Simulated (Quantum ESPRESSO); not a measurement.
# Carriers in GeF2 (invented, fluorite type)

Wanted: the gap, valleys, effective masses and constant-relaxation-time transport of GeF2 (invented, fluorite type).

Method: DFT LDA, scalar-relativistic, plane waves, GBRV ultrasoft pseudopotentials, in Quantum ESPRESSO 7.5.

### Step 1. The structure

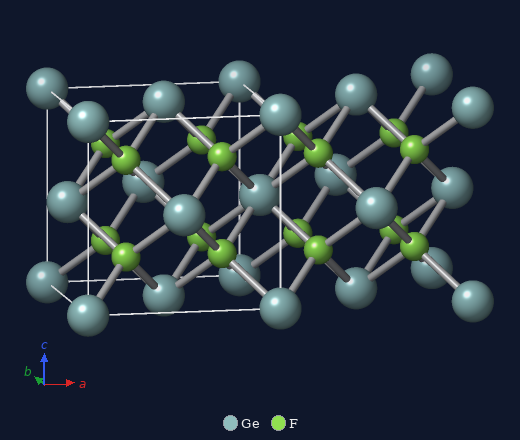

The starting structure, seen slightly off an axis (germanium teal, fluorine green). 2×1×1 cells are drawn. This picture shows the conventional cell, with its axes. Some periodic images of atoms are drawn too.

### Step 2. A first look on a coarse mesh

A coarse mesh with broad smearing shows cheaply whether there is a gap and how far the cell is from rest. The later settings follow from it.

File probe.in:

```
&CONTROL
  calculation = 'scf'
  prefix      = 'x'
  outdir      = './tmp'
  pseudo_dir  = './pseudo'
  tprnfor     = .true.
  tstress     = .true.
  verbosity   = 'high'
/
&SYSTEM
  ibrav       = 0
  nat         = 3
  ntyp        = 2
  ecutwfc     = 45.0
  ecutrho     = 270.0
  occupations = 'smearing'
  smearing    = 'gaussian'
  degauss     = 0.01
/
&ELECTRONS
  conv_thr         = 1.0d-07
  mixing_beta      = 0.7
  electron_maxstep = 100
/
ATOMIC_SPECIES
 Ge     72.6300  Ge.upf
 F      18.9984  F.upf
CELL_PARAMETERS angstrom
     0.000000000    2.473830000    2.473830000
     2.473830000    0.000000000    2.473830000
     2.473830000    2.473830000    0.000000000
ATOMIC_POSITIONS crystal
 Ge     0.000000000   0.000000000   0.000000000
 F      0.250000000   0.250000000   0.250000000
 F      0.750000000   0.750000000   0.750000000
K_POINTS automatic
 6 6 6 0 0 0
```

Launch:

```console
$ OMP_NUM_THREADS=1 mpirun -n 4 pw.x -nk 4 -in probe.in > probe.out
```

The program printed:

```text
Program PWSCF v.7.5

     This program is part of the open-source Quantum ESPRESSO suite
     for quantum simulation of materials; please cite
         "P. Giannozzi et al., J. Phys.:Condens. Matter 21 395502 (2009);
         "P. Giannozzi et al., J. Phys.:Condens. Matter 29 465901 (2017);
         "P. Giannozzi et al., J. Chem. Phys. 152 154105 (2020);
     in publications or presentations arising from this work. More details at

     Message from routine setup:
     using ibrav=0 with symmetry is DISCOURAGED, use correct ibrav instead

     G-vector sticks info
     --------------------
     sticks:   dense  smooth     PW     G-vecs:    dense   smooth      PW
     Sum         817     547    163                15353     8363    1459

     Using Slab Decomposition

     bravais-lattice index     =            0
     lattice parameter (alat)  =       6.6113  a.u.
     unit-cell volume          =     204.3319 (a.u.)^3
     number of atoms/cell      =            3
     number of atomic types    =            2
     number of electrons       =        28.00
     number of Kohn-Sham states=           18
     kinetic-energy cutoff     =      45.0000  Ry
     charge density cutoff     =     270.0000  Ry
     scf convergence threshold =      1.0E-07
     mixing beta               =       0.7000
     number of iterations used =            8  plain     mixing
     Exchange-correlation=  SLA  PZ   NOGX NOGC
                           (   1   1   0   0   0   0   0)

     celldm(1)=   6.611252  celldm(2)=   0.000000  celldm(3)=   0.000000
     celldm(4)=   0.000000  celldm(5)=   0.000000  celldm(6)=   0.000000

     crystal axes: (cart. coord. in units of alat)
               a(1) = (   0.000000   0.707107   0.707107 )
               a(2) = (   0.707107   0.000000   0.707107 )
               a(3) = (   0.707107   0.707107   0.000000 )

     reciprocal axes: (cart. coord. in units 2 pi/alat)
               b(1) = ( -0.707107  0.707107  0.707107 )
               b(2) = (  0.707107 -0.707107  0.707107 )
               b(3) = (  0.707107  0.707107 -0.707107 )

     PseudoPot. # 1 for Ge read from file:
     ./pseudo/Ge.upf
     Pseudo is Ultrasoft + core correction, Zval = 14.0
     Using radial grid of  873 points,  6 beta functions with:
                l(1) =   0
                l(2) =   0
                l(3) =   1
                l(4) =   1
                l(5) =   2
                l(6) =   2
     Q(r) pseudized with  8 coefficients,  rinner =    1.400   1.400   1.400
                                                       1.400   1.400

     PseudoPot. # 2 for F  read from file:
     ./pseudo/F.upf
     Pseudo is Ultrasoft, Zval =  7.0
     Using radial grid of  799 points,  4 beta functions with:
                l(1) =   0
                l(2) =   0
                l(3) =   1
                l(4) =   1
     Q(r) pseudized with  8 coefficients,  rinner =    0.950   0.950   0.950

     atomic species   valence    mass     pseudopotential
     Ge               14.00    72.63000     Ge( 1.00)
     F                 7.00    18.99840     F ( 1.00)

     48 Sym. Ops., with inversion, found

                                    s                        frac. trans.

      isym =  1     identity

 cryst.   s( 1) = (     1          0          0      )
                  (     0          1          0      )
                  (     0          0          1      )

 cart.    s( 1) = (  1.0000000 -0.0000000  0.0000000 )
                  ( -0.0000000  1.0000000  0.0000000 )
                  ( -0.0000000  0.0000000  1.0000000 )

      isym =  2     180 deg rotation - cart. axis [0,0,1]

 cryst.   s( 2) = (     0          1         -1      )
                  (     1          0         -1      )
                  (     0          0         -1      )

 cart.    s( 2) = ( -1.0000000  0.0000000  0.0000000 )
                  (  0.0000000 -1.0000000  0.0000000 )
                  (  0.0000000 -0.0000000  1.0000000 )

      isym =  3     180 deg rotation - cart. axis [0,1,0]

 cryst.   s( 3) = (     0         -1          1      )
                  (     0         -1          0      )
                  (     1         -1          0      )

 cart.    s( 3) = ( -1.0000000 -0.0000000 -0.0000000 )
                  (  0.0000000  1.0000000 -0.0000000 )
                  (  0.0000000  0.0000000 -1.0000000 )

      isym =  4     180 deg rotation - cart. axis [1,0,0]

 cryst.   s( 4) = (    -1          0          0      )
                  (    -1          0          1      )
                  (    -1          1          0      )

 cart.    s( 4) = (  1.0000000  0.0000000 -0.0000000 )
                  ( -0.0000000 -1.0000000 -0.0000000 )
                  ( -0.0000000 -0.0000000 -1.0000000 )

      isym =  5     180 deg rotation - cart. axis [1,1,0]

 cryst.   s( 5) = (    -1          0          1      )
[...]
cart.    s( 5) = ( -0.0000000  1.0000000 -0.0000000 )
[...]
isym =  6     180 deg rotation - cart. axis [1,-1,0]

 cryst.   s( 6) = (     0         -1          0      )
[...]
cart.    s( 6) = (  0.0000000 -1.0000000 -0.0000000 )
[...]
isym =  7      90 deg rotation - cart. axis [0,0,-1]

 cryst.   s( 7) = (     0          1          0      )
[...]
cart.    s( 7) = (  0.0000000  1.0000000  0.0000000 )
[...]
isym =  8      90 deg rotation - cart. axis [0,0,1]

 cryst.   s( 8) = (     1          0         -1      )
[...]
cart.    s( 8) = ( -0.0000000 -1.0000000  0.0000000 )
[...]
isym =  9     180 deg rotation - cart. axis [1,0,1]

 cryst.   s( 9) = (    -1          1          0      )
[...]
cart.    s( 9) = (  0.0000000  0.0000000  1.0000000 )
[...]
isym = 10     180 deg rotation - cart. axis [-1,0,1]

 cryst.   s(10) = (     0          0         -1      )
[...]
cart.    s(10) = ( -0.0000000  0.0000000 -1.0000000 )
[...]
isym = 11      90 deg rotation - cart. axis [0,1,0]

 cryst.   s(11) = (     0          0          1      )
[...]
cart.    s(11) = ( -0.0000000 -0.0000000  1.0000000 )
[...]
isym = 12      90 deg rotation - cart. axis [0,-1,0]

 cryst.   s(12) = (     1         -1          0      )
[...]
cart.    s(12) = (  0.0000000 -0.0000000 -1.0000000 )
[...]
isym = 13     180 deg rotation - cart. axis [0,1,1]

[...]
17.0663  23.5618

     occupation numbers
     1.0000   1.0000   1.0000   1.0000   1.0000   1.0000   1.0000   1.0000
     1.0000   1.0000   1.0000   1.0000   1.0000   1.0000   0.0000   0.0000
     0.0000   0.0000

          k = 0.2357 0.0000-0.0000 (  1018 PWs)   bands (ev):

[...]
15.8487  21.9907

     occupation numbers
[...]
0.0000   0.0000

          k = 0.3536 0.1179-0.1179 (  1044 PWs)   bands (ev):

[...]
16.7585  21.0764

     occupation numbers
[...]
0.0000   0.0000

          k =-0.2357-0.4714 0.4714 (  1043 PWs)   bands (ev):

[...]
17.3547  20.4494

     occupation numbers
[...]
0.0000   0.0000

          k =-0.1179-0.3536 0.3536 (  1043 PWs)   bands (ev):

[...]
16.9250  21.0600

     occupation numbers
[...]
k = 0.0000-0.2357 0.2357 (  1041 PWs)   bands (ev):

[...]
occupation numbers
[...]
k = 0.4714 0.0000-0.0000 (  1030 PWs)   bands (ev):

[...]
occupation numbers
[...]
k =-0.1179-0.5893 0.5893 (  1046 PWs)   bands (ev):

[...]
occupation numbers
[...]
k =-0.0000-0.4714 0.4714 (  1035 PWs)   bands (ev):

[...]
occupation numbers
[...]
k =-0.7071 0.0000 0.0000 (  1034 PWs)   bands (ev):

[...]
18.1901  18.1901

     occupation numbers
[...]
0.0000   0.0000

          k =-0.2357-0.4714 0.7071 (  1044 PWs)   bands (ev):

[...]
17.3501  19.6219

     occupation numbers
[...]
0.0000   0.0000

          k =-0.1179-0.3536 0.5893 (  1054 PWs)   bands (ev):

   -14.7416 -14.6122 -13.9240 -13.9166 -13.9019 -13.4157 -13.2731  -0.4014
     1.4400   3.3453   3.3687   5.4717   5.5208  10.1032  15.5038  16.1714
    17.6955  18.9116

     occupation numbers
     1.0000   1.0000   1.0000   1.0000   1.0000   1.0000   1.0000   1.0000
     1.0000   1.0000   1.0000   1.0000   1.0000   1.0000   0.0000   0.0000
     0.0000   0.0000

          k =-0.7071 0.2357 0.0000 (  1040 PWs)   bands (ev):

   -14.7378 -14.6107 -13.9215 -13.9150 -13.8991 -13.5862 -13.0380  -0.7788
     1.2585   2.4852   4.4252   5.7110   5.8467   9.9633  14.8528  16.9924
    17.4887  18.4208

     occupation numbers
     1.0000   1.0000   1.0000   1.0000   1.0000   1.0000   1.0000   1.0000
     1.0000   1.0000   1.0000   1.0000   1.0000   1.0000   0.0000   0.0000
     0.0000   0.0000

     the Fermi energy is    12.0343 ev

!    total energy              =    -310.23000367 Ry
     estimated scf accuracy    <       0.00000002 Ry
     smearing contrib. (-TS)   =      -0.00000000 Ry
     internal energy E=F+TS    =    -310.23000367 Ry

     The total energy is F=E-TS. E is the sum of the following terms:
     one-electron contribution =    -141.49461943 Ry
     hartree contribution      =      96.34113652 Ry
     xc contribution           =     -75.86211362 Ry
     ewald contribution        =    -189.21440713 Ry

     convergence has been achieved in   7 iterations

     Forces acting on atoms (cartesian axes, Ry/au):

     atom    1 type  1   force =     0.00000000    0.00000000    0.00000000
     atom    2 type  2   force =    -0.00000000   -0.00000000    0.00000000
     atom    3 type  2   force =    -0.00000000    0.00000000   -0.00000000
     The non-local contrib.  to forces
     atom    1 type  1   force =     0.00000000    0.00000000    0.00000000
     atom    2 type  2   force =     0.00000000   -0.00000000    0.00000000
     atom    3 type  2   force =    -0.00000000    0.00000000   -0.00000000
     The ionic contribution  to forces
     atom    1 type  1   force =    -0.00000000   -0.00000000   -0.00000000
     atom    2 type  2   force =    -0.00000000    0.00000000   -0.00000000
     atom    3 type  2   force =     0.00000000    0.00000000   -0.00000000
     The local contribution  to forces
     atom    1 type  1   force =     0.00000000   -0.00000000    0.00000000
     atom    2 type  2   force =     0.00000000    0.00000000    0.00000000
     atom    3 type  2   force =     0.00000000    0.00000000    0.00000000
     The core correction contribution to forces
     atom    1 type  1   force =     0.00000000   -0.00000000    0.00000000
     atom    2 type  2   force =     0.00000000    0.00000000    0.00000000
     atom    3 type  2   force =     0.00000000    0.00000000    0.00000000
     The Hubbard contrib.    to forces
     atom    1 type  1   force =     0.00000000    0.00000000    0.00000000
     atom    2 type  2   force =     0.00000000    0.00000000    0.00000000
     atom    3 type  2   force =     0.00000000    0.00000000    0.00000000
     The SCF correction term to forces
     atom    1 type  1   force =    -0.00000000    0.00000000   -0.00000000
     atom    2 type  2   force =     0.00000000   -0.00000000   -0.00000000
     atom    3 type  2   force =     0.00000000    0.00000000   -0.00000000

     Total force =     0.000000     Total SCF correction =     0.000000

     Computing stress (Cartesian axis) and pressure

          total   stress  (Ry/bohr**3)                   (kbar)     P=      458.43
   0.00311635  -0.00000000   0.00000000          458.43       -0.00        0.00
  -0.00000000   0.00311635   0.00000000           -0.00      458.43        0.00
   0.00000000  -0.00000000   0.00311635            0.00       -0.00      458.43

     kinetic stress (kbar)  24841.58      0.00      0.00
                                0.00  24841.58      0.00
                                0.00     -0.00  24841.58

     local   stress (kbar)   5319.39      0.00      0.00
                                0.00   5319.39      0.00
                                0.00      0.00   5319.39

     nonloc. stress (kbar)   3995.62     -0.00      0.00
                               -0.00   3995.62     -0.00
                                0.00     -0.00   3995.62

     hartree stress (kbar)  23119.69      0.00      0.00
                                0.00  23119.69      0.00
                                0.00      0.00  23119.69

     exc-cor stress (kbar)  10477.10      0.00      0.00
                                0.00  10477.10      0.00
                                0.00      0.00  10477.10

     corecor stress (kbar) -21887.77     -0.00      0.00
                               -0.00 -21887.77      0.00
                                0.00      0.00 -21887.77

     ewald   stress (kbar) -45407.17      0.00      0.00
                                0.00 -45407.17      0.00
                                0.00      0.00 -45407.17

     hubbard stress (kbar)      0.00      0.00      0.00
                                0.00      0.00      0.00
                                0.00      0.00      0.00

     DFT-D   stress (kbar)      0.00      0.00      0.00
[...]
XDM     stress (kbar)      0.00      0.00      0.00
[...]
dft-nl  stress (kbar)      0.00      0.00      0.00
                                0.00      0.00      0.00
                                0.00      0.00      0.00

     TS-vdW  stress (kbar)      0.00      0.00      0.00
                                0.00      0.00      0.00
                                0.00      0.00      0.00

     MDB     stress (kbar)      0.00      0.00      0.00
                                0.00      0.00      0.00
                                0.00      0.00      0.00

     3D-RISM stress (kbar)      0.00      0.00      0.00
                                0.00      0.00      0.00
                                0.00      0.00      0.00

     Writing all to output data dir ./tmp/x.save/ :
     XML data file, charge density, pseudopotentials, collected wavefunctions

   JOB DONE.
```

Wall time 2 s (4 MPI ranks of Arm Neoverse V2, shared host); peak memory 0.06 GiB; 7.7 s of CPU time.

A gap read on the k-mesh alone can miss the band edges.

This step gave:

```yaml
free_energy: -4220.8942 eV
energy_per_atom: -1406.9647 eV
volume_per_atom: 10.09 Å³
pressure: 45.84 GPa
gap_on_the_ground_state_mesh: 3.123 eV
```

The cell starts compressed (45.8 GPa), and the mesh shows a gap of 3.12 eV.

(Part 1 of 7 ends here.)

[Launcher and loader lines and one remark on files are left out of these logs.]

[Logs are printed without paths, hosts, clocks, repeated set-up lines and the standing remarks that a program may print on its own settings, such as how far it seeks lower states.]

[Hosts, paths, dates, database ids (printed as entryN), source tags and the programs' standing remarks are cut or masked in the printed files.]
